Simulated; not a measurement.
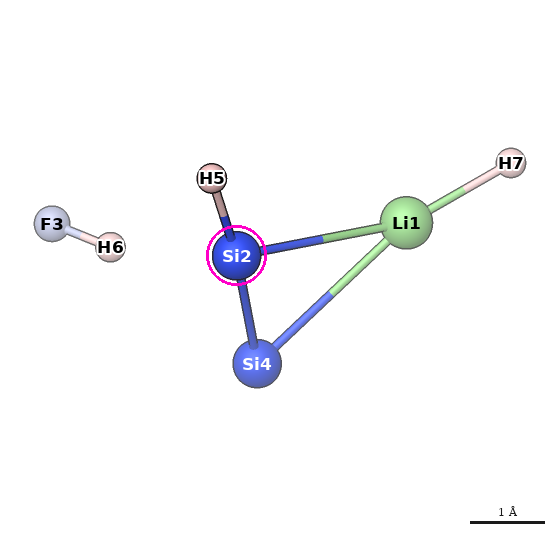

Orthographic view. Distant atoms are faded towards the background colour. The species has charge −1 and is a spin singlet. The geometry was computed by an optimisation with PBE0-D4/def2-TZVPD. No frequency run is at hand to confirm it as a minimum.

Q: Name the neighbours of the circled atom.

A: The circled atom is Si2; it is bonded to Li1, Si4, H5.

Q: Which atom is nearest the viewer?

A: H5, 2.2 Å in front of the mean position.

Q: Which two atoms are farthest apart in space?

A: F3 and H7, 6.30 Å.

Q: Of Si2 and Si4, which is nearer the viewer?

A: Si2; the bond to Si4 points away from the viewer, so it looks shorter than its 2.08 Å.

Time and hardware: the PBE0-D4/def2-TZVPD run behind this (7 atoms in its input) took 71 s (wall time) on 2 threads of Arm Neoverse V1. The host was shared with other jobs. The program was a development build.
